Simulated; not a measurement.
# Binding across the interface in twisted 1T-MgBr2 bilayer, 21.79° (42 atoms), part 3 of 3

How much energy holds the two parts of twisted 1T-MgBr2 bilayer, 21.79° (42 atoms) together, how does it fall off with distance, and how much does it hang on the functional?

Kohn-Sham DFT, revPBE+D3(BJ), PAW (set soft_2), plane waves.

So far. Step 9 (Upper part moved by +0.8 Å): Upper part moved by +0.8 Å: the energy stands 0.330 eV above that of the reference.

### Step 10. Upper part moved by +1.6 Å

Another point of the curve.

input.yaml

```yaml
crystal:
  lattice:
    - [10.1068, 0.0, 0.0]
    - [-5.0534, 8.75275, 0.0]
    - [0.0, 0.0, 21.12]
  atoms:
    - { symbol: Mg, position: [0.99916, 0.99826, 0.34861] }
    - { symbol: Br, position: [0.19164, 0.23612, 0.41851] }
    - { symbol: Br, position: [0.23805, 0.0461, 0.27605] }
    - { symbol: Mg, position: [0.14236, 0.42754, 0.34776] }
    - { symbol: Br, position: [0.3308, 0.6647, 0.41951] }
    - { symbol: Br, position: [0.38058, 0.47618, 0.27539] }
    [... 30 atom lines left out ...]
    - { symbol: Mg, position: [0.12864, 0.06771, 0.72754] }
    - { symbol: Br, position: [0.36631, 0.25692, 0.80018] }
    - { symbol: Br, position: [0.31731, 0.01936, 0.6555] }
    - { symbol: Mg, position: [0.27191, 0.78181, 0.72696] }
    - { symbol: Br, position: [0.51007, 0.97211, 0.79921] }
    - { symbol: Br, position: [0.46513, 0.73486, 0.65623] }
kpoints:
  mp_grid: { grid: [3, 3, 1] }
hamiltonian:
  xc: revpbe
  dispersion: d3bj
scf:
  occupations: { method: fermi_dirac, width: 0.05 }
output:
  forces: true
  eigenvalues: true
```

Launch:

```bash
$ dft run input.yaml --threads 4 --pin off --max-ram 15872MiB --backend cpu --events-out ev --progress --plain --runs-dir out
```

Numbers of over 12 decimals in the logs are rounded to 6 here.

Log:

```text
[...]
Crystal: 42 atoms, lattice volume = 1868.324 Å³
Basis set: ecut = 420 eV, 36491 PW (Γ), exchange–correlation on 144×144×288 points (8 copies of the dense FFT grid, shifted against one another)
Bands: 210, of which v1, the nominal top of the filled ones, is band 168 counted from 1 (167 counted from 0)
Symmetry: 1 space group operations
[...]
k-points: 5 of 9 (time reversal used)
[...]
SCF iter   1: F=—  HF=-105097.041048 eV  |F-HF|=—  |Δ(HF+E_count)|=         —  Δρ=1.35e-3  dr2=4.61e-2  ethr=1.77e-3  ⟨swp⟩=10.2  Hψ=5784  notcnv=0  defer=58
[...]
SCF iter   8: F=-105097.064018 eV  HF=-105097.064018 eV  |F-HF|=4.77e-9  |Δ(HF+E_count)|=   5.02e-8  Δρ=4.78e-7  dr2=7.67e-9  ethr=2.98e-11  ⟨swp⟩=15.6  Hψ=4722  notcnv=0
SCF 1 converged in 8 iterations: F = -105097.064018 eV  dr2 = 7.67e-9
[...]
SCF converged after 8 iterations
Free energy (F): -105097.064018 eV
[...]
Internal energy: -105097.064018 eV  (E = F + TS)
E sigma→0 (E₀):  -105097.064018 eV
Fermi energy:    1.142630 eV
[...]
Σ components = -105097.064018   (vs F -105097.064018, Δ=0.00e0)
--- Forces (eV/Å), atoms counted from 1 ---
  atom   1  Mg    -0.00521611    -0.00399418    -0.01076707
  atom   2  Br    -0.03943447     0.05315492     0.17479691
  atom   3  Br    -0.00558585     0.00342044    -0.02127433
  atom   4  Mg    -0.00370340    -0.00331787    -0.01588949
[...]
atom  42  Br    -0.05944058    -0.03392957    -0.11845076
  max |Σ_I F_I| component: 1.44e-6 eV/Å
--- Band table (eV; the first three rows and the last of 5) ---
[...]
```

Wall time 83 s (4 threads of Arm Neoverse V1, shared host); peak memory 6.3 GiB.

Upper part moved by +1.6 Å: the energy stands 0.738 eV above that of the reference.

### Step 11. Upper part moved by +3 Å

Another point of the curve.

Input and log are left out; they have the form of those shown for this kind of step.

The job ended after 77 s (4 threads of Arm Neoverse V1, shared host; peak memory 6.3 GiB).

Upper part moved by +3 Å: the energy stands 1.06 eV above that of the reference.

### Step 12. Whole cell, LDA

The three cells are solved again with another functional, at the same geometry, to see how much of the binding hangs on it.

This step: Kohn-Sham DFT, LDA, PAW (set soft_2), plane waves.

input.yaml

```yaml
crystal:
  lattice:
    - [10.1068, 0.0, 0.0]
    - [-5.0534, 8.75275, 0.0]
    - [0.0, 0.0, 21.12]
  atoms:
    [... the 42 atom lines of step 4 ...]
kpoints:
  mp_grid: { grid: [3, 3, 1] }
hamiltonian:
  xc: lda
scf:
  occupations: { method: fixed }
output:
  forces: true
```

Log:

```text
[...]
Crystal: 42 atoms, lattice volume = 1868.324 Å³
Basis set: ecut = 420 eV, 36491 PW (Γ)
Bands: 210, of which v1, the nominal top of the filled ones, is band 168 counted from 1 (167 counted from 0)
Symmetry: 1 space group operations
[...]
k-points: 5 of 9 (time reversal used)
[...]
SCF iter   1: F=—  HF=-102112.881595 eV  |F-HF|=—  |Δ(HF+E_count)|=         —  Δρ=3.87e-3  dr2=1.40e-1  ethr=1.77e-3  ⟨swp⟩=6.4  Hψ=3670  notcnv=0  defer=191
[...]
SCF iter   6: F=—  HF=-102112.805401 eV  |F-HF|=—  |Δ(HF+E_count)|=   4.01e-5  Δρ=6.39e-6  dr2=1.58e-6  ethr=2.94e-9  ⟨swp⟩=2.0  Hψ=1479  notcnv=0  defer=196
SCF iter   7: F=-102112.805401 eV  HF=-102112.805401 eV  |F-HF|=1.09e-8  |Δ(HF+E_count)|=   2.15e-8  Δρ=1.29e-6  dr2=3.99e-8  ethr=2.98e-11  ⟨swp⟩=4.0  Hψ=3895  notcnv=0
SCF 1 converged in 7 iterations: F = -102112.805401 eV  dr2 = 3.99e-8
[...]
SCF converged after 7 iterations
Free energy (F): -102112.805401 eV
[...]
Internal energy: -102112.805401 eV  (E = F + TS)
E sigma→0 (E₀):  -102112.805401 eV
Fermi energy:    -1.640521 eV
[...]
Σ components = -102112.805401   (vs F -102112.805401, Δ=0.00e0)
--- Forces (eV/Å), atoms counted from 1 ---
  atom   1  Mg     0.00032299     0.00146403    -0.02983574
  atom   2  Br    -0.01124532     0.01618063    -0.24789690
  atom   3  Br     0.00114886    -0.00306494     0.29790370
  atom   4  Mg    -0.00238416     0.00378945    -0.03543666
[...]
atom  42  Br    -0.01786139    -0.00640597     0.26441128
  max |Σ_I F_I| component: 2.46e-5 eV/Å
```

Wall time 62 s (4 threads); peak memory 5.7 GiB; 4.1 min of CPU time.

### Step 13. Lower part, LDA

A part alone at that level.

input.yaml, the sections that differ from step 12:

```yaml
crystal:
  lattice:
    - [10.1068, 0.0, 0.0]
    - [-5.0534, 8.75275, 0.0]
    - [0.0, 0.0, 21.12]
  atoms:
    [... the 21 atom lines of step 5 ...]
scf:
  occupations: { method: fermi_dirac, width: 0.05 }
# kpoints, hamiltonian, output: as in step 12
```

Log:

```text
[...]
Crystal: 21 atoms, lattice volume = 1868.324 Å³
Basis set: ecut = 420 eV, 36491 PW (Γ)
Bands: 105, of which v1, the nominal top of the filled ones, is band 84 counted from 1 (83 counted from 0)
Symmetry: 1 space group operations
[...]
k-points: 5 of 9 (time reversal used)
[...]
SCF iter   1: F=—  HF=-51056.216243 eV  |F-HF|=—  |Δ(HF+E_count)|=         —  Δρ=2.73e-3  dr2=6.33e-2  ethr=1.77e-3  ⟨swp⟩=12.4  Hψ=3032  notcnv=0  defer=8
[...]
SCF iter   7: F=-51056.184813 eV  HF=-51056.184813 eV  |F-HF|=5.61e-8  |Δ(HF+E_count)|=   2.17e-8  Δρ=1.50e-6  dr2=9.10e-8  ethr=5.95e-11  ⟨swp⟩=5.2  Hψ=1807  notcnv=0
SCF 1 converged in 7 iterations: F = -51056.184813 eV  dr2 = 9.10e-8
[...]
SCF converged after 7 iterations
Free energy (F): -51056.184813 eV
[...]
Internal energy: -51056.184813 eV  (E = F + TS)
E sigma→0 (E₀):  -51056.184813 eV
Fermi energy:    -2.249466 eV
[...]
--- Forces (eV/Å), atoms counted from 1 ---
  atom   1  Mg    -0.00321511    -0.00103829    -0.02058567
  atom   2  Br    -0.03389779     0.04383062    -0.19630817
  atom   3  Br    -0.00215277     0.00016579     0.29900062
  atom   4  Mg    -0.00220092    -0.00104691    -0.02489310
  atom   5  Br     0.04448026     0.02959226    -0.24800034
  atom   6  Br     0.00030013     0.00130802     0.29481475
  atom   7  Mg     0.00395116     0.00123263    -0.02116140
  atom   8  Br    -0.03962783    -0.02460485    -0.28398231
  atom   9  Br     0.00354771    -0.00144922     0.29276919
  atom  10  Mg     0.00268863     0.00103002    -0.03088731
  atom  11  Br     0.02102991    -0.04916363    -0.18322857
  atom  12  Br    -0.00282289    -0.00614237     0.29377825
  atom  13  Mg     0.00391649     0.00427704    -0.02567769
  atom  14  Br     0.01981234     0.00209522    -0.33483617
[...]
atom  20  Br    -0.01009405    -0.00263479    -0.34209874
  atom  21  Br     0.00063324    -0.00023312     0.30101399
  max |Σ_I F_I| component: 4.70e-3 eV/Å
```

Run time: 25 s. Hardware: 4 threads; peak memory 3.3 GiB; 99 s of CPU time.

### Step 14. Upper part, LDA

A part alone at that level.

Changes to input.yaml since step 13:

```diff
@@ -6,3 +6,3 @@
   atoms:
-    [... the 21 atom lines of step 5 ...]
+    [... the 21 atom lines of step 6 ...]
 kpoints:
```

Log:

```text
[...]
Crystal: 21 atoms, lattice volume = 1868.324 Å³
Basis set: ecut = 420 eV, 36491 PW (Γ)
Bands: 105, of which v1, the nominal top of the filled ones, is band 84 counted from 1 (83 counted from 0)
Symmetry: 1 space group operations
[...]
k-points: 5 of 9 (time reversal used)
[...]
SCF iter   1: F=—  HF=-51056.217836 eV  |F-HF|=—  |Δ(HF+E_count)|=         —  Δρ=2.73e-3  dr2=6.37e-2  ethr=1.77e-3  ⟨swp⟩=12.2  Hψ=3037  notcnv=0  defer=6
[...]
SCF iter   7: F=-51056.184509 eV  HF=-51056.184510 eV  |F-HF|=1.85e-8  |Δ(HF+E_count)|=   8.55e-8  Δρ=1.63e-6  dr2=6.58e-8  ethr=5.95e-11  ⟨swp⟩=5.2  Hψ=1860  notcnv=0
SCF 1 converged in 7 iterations: F = -51056.184509 eV  dr2 = 6.58e-8
[...]
SCF converged after 7 iterations
Free energy (F): -51056.184509 eV
[...]
Internal energy: -51056.184509 eV  (E = F + TS)
E sigma→0 (E₀):  -51056.184509 eV
Fermi energy:    -2.249489 eV
[...]
Σ components = -51056.184509   (vs F -51056.184509, Δ=0.00e0)
--- Forces (eV/Å), atoms counted from 1 ---
  atom   1  Mg     0.00387625     0.00059799     0.02460194
  atom   2  Br     0.00304573     0.00153200    -0.29835996
  atom   3  Br     0.00785205     0.00999320     0.34755512
  atom   4  Mg     0.00107384     0.00006236     0.02730828
[...]
atom  21  Br    -0.05045760    -0.02740965     0.25023363
  max |Σ_I F_I| component: 4.73e-3 eV/Å
```

It took 25 s on 4 threads; peak memory 3.3 GiB.

At this level the whole less its parts is -0.436 eV.

### Step 15. Whole cell, PBE+D4

The three cells are solved again with another functional, at the same geometry, to see how much of the binding hangs on it.

This step: Kohn-Sham DFT, PBE+D4, PAW (set soft_2), plane waves.

Input and log are left out; they have the form of those shown for this kind of step.

It took 57 s on 4 threads of Arm Neoverse V1, shared host; peak memory 5.9 GiB; 3.7 min of CPU time.

### Step 16. Lower part, PBE+D4

A part alone at that level.

Input and log are left out; they have the form of those shown for this kind of step.

The job ended after 28 s (4 threads of Arm Neoverse V1, shared host; peak memory 3.5 GiB; 1.8 min of CPU time).

### Step 17. Upper part, PBE+D4

A part alone at that level.

Input and log are left out; they have the form of those shown for this kind of step.

Elapsed: 24 s, on 4 threads of Arm Neoverse V1, shared host; peak memory 3.5 GiB; 94 s of CPU time.

At this level the whole less its parts is -0.760 eV.

### Step 18. Interaction energy

Whole cell less its two parts, each frozen at the geometry of the whole and solved in the same cell with the same functional, so that energy zeros cancel. The upper part is 'layer 2' and the lower part 'layer 1'. The nearest atoms of the two parts stand 3.53 Å apart. The face is 88.46 Å².

```tsv
functional	interaction energy (eV)	of it, the added dispersion term (eV)	per area (meV/Å²)	per area (J/m²)	per atom of the upper part (meV)
revPBE+D3(BJ)	-1.352	-2.101	-15.3	-0.24	-64.4
LDA	-0.436	-	-4.9	-0.08	-20.8
PBE+D4	-0.760	-1.052	-8.6	-0.14	-36.2
```

### Step 19. Energy against separation

The upper part is moved rigidly along the normal from its place in the reference.

```tsv
shift (Å)	energy change (eV)	per area (meV/Å²)	share of the binding lost (%)	gap (eV)
-0.3	0.261	2.95	-	4.76
+0.0	0.000	0.00	-	4.86
+0.3	0.049	0.56	4	4.86
+0.8	0.330	3.73	24	4.87
+1.6	0.738	8.34	55	4.88
+3.0	1.059	11.97	78	4.90
```

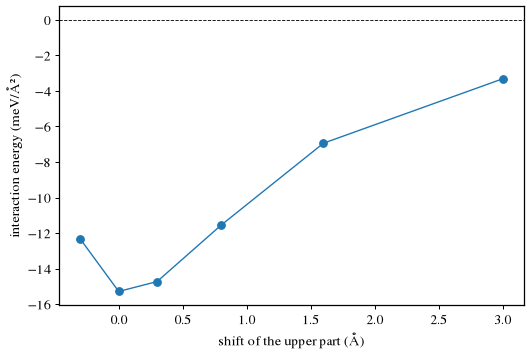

Interaction energy against the shift of the upper part; zero is the parts apart.

### Step 20. Levels of whole and parts

```tsv
cell	gap (eV)	vacuum level at the upper face, over the highest filled level, or over E_F where no gap is given (eV)	moment (μB)
whole	4.86	7.27	no spin
lower part	4.99	7.24	no spin
upper part	4.99	7.26	no spin
```

### Step 21. What came out

The parts bind with 15.3 meV/Å² (1.35 eV for the cell) at the level revPBE+D3(BJ), the size of van der Waals binding between sheets. The added dispersion term contributes -2.101 eV, the functional itself 0.749 eV. At this one geometry the functionals range from -15.3 (revPBE+D3(BJ)) to -4.9 meV/Å² (LDA). The curvature over ±0.3 Å is 0.62×10²⁰ N/m³, and the energy rises faster on the near side. At +3.0 Å, 78 % of the binding is lost; the shift also narrows the vacuum to the periodic image. On the run's k-points the gap of the whole, 4.86 eV, lies 0.13 eV under the smaller of the parts'.

**Limits.** The parts are frozen, so the energy of their deformation isn't counted. No correction is made for dipoles across the vacuum, and the parts also feel their periodic images through it.

The DFT runs together took 18 min of wall time.

[Logs are printed without paths, hosts, clocks, repeated set-up lines and the standing remarks that a program may print on its own settings, such as how far it seeks lower states.]

[Hosts, paths, dates, database ids (printed as entryN), source tags and the programs' standing remarks are cut or masked in the printed files.]
